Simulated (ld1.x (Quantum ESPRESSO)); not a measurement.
## Pt: pseudopotential generation

Platinum (Pt, Z = 78), core [Kr] 4d10 4f14, reference valence 5s2 5p6 5d9 6s1 6p0, valence charge 18. Level asked for: ultrasoft potential, PBE, scalar-relativistic, made with ld1.x (Quantum ESPRESSO) 7.5.

Input:
```
 &input
   title='Pt', zed=78., rel=1, dft='PBE', iswitch=3,
   config='[Xe] 4f14 5d9 6s1 6p0',
   nld=3, rlderiv=2.50, eminld=-9.0, emaxld=5.0, deld=0.04
 /
 &inputp
   pseudotype=3, tm=.true., lloc=-1, rcloc=1.20,
   nlcc=.false.,
   file_pseudopw='Pt.UPF', file_wfcaegen='ae.wfc', file_wfcncgen='nc.wfc', file_beta='beta', file_chi='chi', file_wfcusgen='us.wfc'
 /
6
5S  1  0   2.00   0.00  1.25  1.60  0.0
6S  2  0   1.00   0.00  1.25  1.60  0.0
5P  2  1   6.00   0.00  2.15  2.30  0.0
6P  3  1   0.00   0.00  2.15  2.30  0.0
5D  3  2   9.00   0.00  1.30  1.65  0.0
5D  3  2   0.00   1.40  1.30  1.65  0.0
 &test
   configts(1)='5s2 5p6 5d9 6s1 6p0'
 /
```

Hardware: 1 CPU thread, shared host.

Launched with:
```bash
ld1.x < Pt.in > Pt.out
```

The program's output:
```
     Program LD1 v.7.5
     --------------------------- All-electron run ----------------------------

     Pt
     scalar relativistic calculation

     atomic number is 78.00
     dft =PBE   lsd =0 sic =0 latt =0  beta=0.20 tr2=1.0E-14
     Exchange-correlation= PBE
                           (   1   4   3   4   0   0   0)
     mesh =1277 r(mesh) =  98.81913 a.u. xmin = -7.00 dx = 0.01250
     1 Ry =  13.60569312 eV, c = 137.03599908

     n l     nl                  e(Ry)          e(Ha)          e(eV)
     1 0     1S 1( 2.00)     -5765.1789     -2882.5894    -78439.2542
     2 0     2S 1( 2.00)     -1012.7710      -506.3855    -13779.4512
     2 1     2P 1( 6.00)      -877.5779      -438.7889    -11940.0552
     3 0     3S 1( 2.00)      -237.8928      -118.9464     -3236.6959
     3 1     3P 1( 6.00)      -198.5305       -99.2653     -2701.1453
     4 0     4S 1( 2.00)       -51.1201       -25.5601      -695.5248
     4 1     4P 1( 6.00)       -38.2145       -19.1072      -519.9347
     3 2     3D 1(10.00)      -155.8883       -77.9441     -2120.9682
     5 0     5S 1( 2.00)        -7.4835        -3.7418      -101.8186
     5 1     5P 1( 6.00)        -4.1173        -2.0586       -56.0182
     4 2     4D 1(10.00)       -22.5518       -11.2759      -306.8335
     4 3     4F 1(14.00)        -5.1506        -2.5753       -70.0775
     5 2     5D 1( 9.00)        -0.4514        -0.2257        -6.1410
     6 0     6S 1( 1.00)        -0.4159        -0.2080        -5.6590
     6 1     6P 1( 0.00)        -0.0618        -0.0309        -0.8404

     final scf error:  8.4E-15 reached in  33 iterations

     Etot =  -36827.040744 Ry,  -18413.520372 Ha, -501057.414987 eV

     Ekin =   41083.472486 Ry,   20541.736243 Ha,  558969.119073 eV
     Encl =  -91527.342179 Ry,  -45763.671089 Ha,-1245292.930048 eV
     Eh   =   14325.193858 Ry,    7162.596929 Ha,  194904.191556 eV
     Exc  =    -708.364909 Ry,    -354.182454 Ha,   -9637.795568 eV

     normalization and overlap integrals

     s(1S/1S) =  1.000000  <r> =   0.0171  <r2> =    0.0004  r(max) =   0.0106
     s(2S/2S) =  1.000000  <r> =   0.0723  <r2> =    0.0062  r(max) =   0.0612
     s(2P/2P) =  1.000000  <r> =   0.0652  <r2> =    0.0052  r(max) =   0.0507
     s(3S/3S) =  1.000000  <r> =   0.1871  <r2> =    0.0400  r(max) =   0.1726
     s(3P/3P) =  1.000000  <r> =   0.1882  <r2> =    0.0411  r(max) =   0.1726
     s(4S/4S) =  1.000000  <r> =   0.4150  <r2> =    0.1944  r(max) =   0.3890
     s(4P/4P) =  1.000000  <r> =   0.4419  <r2> =    0.2219  r(max) =   0.4089
     s(3D/3D) =  1.000000  <r> =   0.1704  <r2> =    0.0340  r(max) =   0.1396
     s(5S/5S) =  1.000000  <r> =   0.9525  <r2> =    1.0184  r(max) =   0.8657
     s(5P/5P) =  1.000000  <r> =   1.1047  <r2> =    1.3824  r(max) =   0.9810
     s(4D/4D) =  1.000000  <r> =   0.4682  <r2> =    0.2534  r(max) =   0.4193
     s(4F/4F) =  1.000000  <r> =   0.5162  <r2> =    0.3247  r(max) =   0.3842
     s(5D/5D) =  1.000000  <r> =   1.6991  <r2> =    3.5189  r(max) =   1.2596
     s(6S/6S) =  1.000000  <r> =   2.9330  <r2> =    9.9362  r(max) =   2.3828
     s(6P/6P) =  1.000000  <r> =   5.0579  <r2> =   31.0052  r(max) =   3.6906

     ------------------------ End of All-electron run ------------------------

     --------------------- Generating US pseudopotential ---------------------

      Generating local potential from pseudized AE potential:
      Matching radius rcloc =   1.2000

      Local pseudo, rcloc= 1.213 Estimated cut-off energy=    17.21 Ry

      Wfc   5S  rcut= 1.244  Using Troullier-Martins method
      Wfc-us  5S rcutus= 1.597  Estimated cut-off energy=    22.05 Ry

      Wfc   6S  rcut= 1.244  Using Troullier-Martins method
      Wfc-us  6S rcutus= 1.597  Estimated cut-off energy=    44.46 Ry

      Wfc   5P  rcut= 2.156  Using Troullier-Martins method
      Wfc-us  5P rcutus= 2.324  Estimated cut-off energy=    16.70 Ry

      Wfc   6P  rcut= 2.156  Using Troullier-Martins method
      Wfc-us  6P rcutus= 2.324  Estimated cut-off energy=    12.72 Ry

      Wfc   5D  rcut= 1.308  Using Troullier-Martins method
      Wfc-us  5D rcutus= 1.638  Estimated cut-off energy=    42.60 Ry

      Wfc   5D  rcut= 1.308  Using Troullier-Martins method
      Wfc-us  5D rcutus= 1.638  Estimated cut-off energy=    50.28 Ry

     ------------------- End of pseudopotential generation -------------------

     --------------------------- All-electron run ----------------------------

     Pt
     scalar relativistic calculation

     atomic number is 78.00
     dft =PBE   lsd =0 sic =0 latt =0  beta=0.20 tr2=1.0E-14
     Exchange-correlation= PBE
                           (   1   4   3   4   0   0   0)
     mesh =1277 r(mesh) =  98.81913 a.u. xmin = -7.00 dx = 0.01250
     1 Ry =  13.60569312 eV, c = 137.03599908

     n l     nl                  e(Ry)          e(Ha)          e(eV)
     1 0     1S 1( 2.00)     -5765.1789     -2882.5894    -78439.2542
     2 0     2S 1( 2.00)     -1012.7710      -506.3855    -13779.4512
     2 1     2P 1( 6.00)      -877.5779      -438.7889    -11940.0552
     3 0     3S 1( 2.00)      -237.8928      -118.9464     -3236.6959
     3 1     3P 1( 6.00)      -198.5305       -99.2653     -2701.1453
     4 0     4S 1( 2.00)       -51.1201       -25.5601      -695.5248
     4 1     4P 1( 6.00)       -38.2145       -19.1072      -519.9347
     3 2     3D 1(10.00)      -155.8883       -77.9441     -2120.9682
     5 0     5S 1( 2.00)        -7.4835        -3.7418      -101.8186
     5 1     5P 1( 6.00)        -4.1173        -2.0586       -56.0182
     4 2     4D 1(10.00)       -22.5518       -11.2759      -306.8335
     4 3     4F 1(14.00)        -5.1506        -2.5753       -70.0775
     5 2     5D 1( 9.00)        -0.4514        -0.2257        -6.1410
     6 0     6S 1( 1.00)        -0.4159        -0.2080        -5.6590
     6 1     6P 1( 0.00)        -0.0618        -0.0309        -0.8404

     final scf error:  8.4E-15 reached in  33 iterations

     Etot =  -36827.040744 Ry,  -18413.520372 Ha, -501057.414987 eV

     Ekin =   41083.472486 Ry,   20541.736243 Ha,  558969.119073 eV
     Encl =  -91527.342179 Ry,  -45763.671089 Ha,-1245292.930048 eV
     Eh   =   14325.193858 Ry,    7162.596929 Ha,  194904.191556 eV
     Exc  =    -708.364909 Ry,    -354.182454 Ha,   -9637.795568 eV

     normalization and overlap integrals

     s(1S/1S) =  1.000000  <r> =   0.0171  <r2> =    0.0004  r(max) =   0.0106
     s(2S/2S) =  1.000000  <r> =   0.0723  <r2> =    0.0062  r(max) =   0.0612
     s(2P/2P) =  1.000000  <r> =   0.0652  <r2> =    0.0052  r(max) =   0.0507
     s(3S/3S) =  1.000000  <r> =   0.1871  <r2> =    0.0400  r(max) =   0.1726
     s(3P/3P) =  1.000000  <r> =   0.1882  <r2> =    0.0411  r(max) =   0.1726
     s(4S/4S) =  1.000000  <r> =   0.4150  <r2> =    0.1944  r(max) =   0.3890
     s(4P/4P) =  1.000000  <r> =   0.4419  <r2> =    0.2219  r(max) =   0.4089
     s(3D/3D) =  1.000000  <r> =   0.1704  <r2> =    0.0340  r(max) =   0.1396
     s(5S/5S) =  1.000000  <r> =   0.9525  <r2> =    1.0184  r(max) =   0.8657
     s(5P/5P) =  1.000000  <r> =   1.1047  <r2> =    1.3824  r(max) =   0.9810
     s(4D/4D) =  1.000000  <r> =   0.4682  <r2> =    0.2534  r(max) =   0.4193
     s(4F/4F) =  1.000000  <r> =   0.5162  <r2> =    0.3247  r(max) =   0.3842
     s(5D/5D) =  1.000000  <r> =   1.6991  <r2> =    3.5189  r(max) =   1.2596
     s(6S/6S) =  1.000000  <r> =   2.9330  <r2> =    9.9362  r(max) =   2.3828
     s(6P/6P) =  1.000000  <r> =   5.0579  <r2> =   31.0052  r(max) =   3.6906

     ------------------------ End of All-electron run ------------------------

     Computing logarithmic derivative in   2.48945

       Warning: n=2, l=1 expected 0 nodes, found 2
       Setting wfc to zero for this iteration
       (This warning will only be printed once per wavefunction)

       Zero norm: self consistency problem; state:  2 (l=  1, j=0.0)

 %%%%%%%%%%%%%%%%%%%%%%%%%%%%%%%%%%%%%%%%%%%%%%%%%%%%%%%%%%%%%%%%%%%%%%%%%%%%%%
     Error in routine chargeps (1):
     negative rho
 %%%%%%%%%%%%%%%%%%%%%%%%%%%%%%%%%%%%%%%%%%%%%%%%%%%%%%%%%%%%%%%%%%%%%%%%%%%%%%

     stopping ...
```

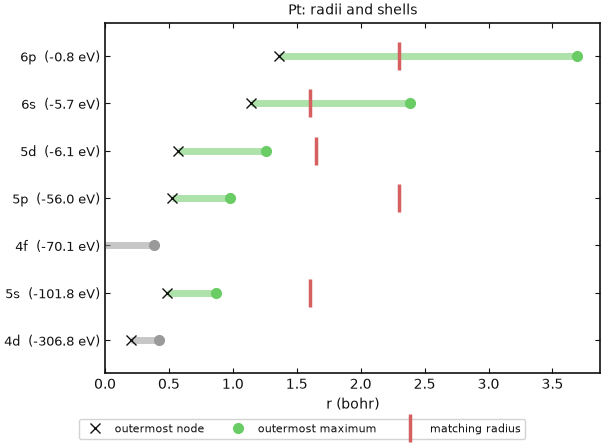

*Outer shells of the all-electron reference atom: each bar runs from the outermost node (or the nucleus) to the outermost maximum of u(r); the tick is the radius chosen for the pseudo-wave. Shells without a tick have no pseudo-wave of their own. Levels, nodes and maxima are from ld1.x, scalar-relativistic.*

- Radii against the shells: 5s: 1.60 bohr, outside the maximum; 5p: 2.30 bohr, outside the maximum; 5d: 1.65 bohr, outside the maximum; 6s: 1.60 bohr, between node and maximum; 6p: 2.30 bohr, between node and maximum.

What the run reported:

| quantity | value |
| --- | --- |
| outcome | ended with an error |
| wall time | 0.95 s |

Diagnosis:

The generator stopped with the message “chargeps: negative rho”. In words: the spherical valence density built from the smooth waves and the augmentation charge turned negative at some radius.
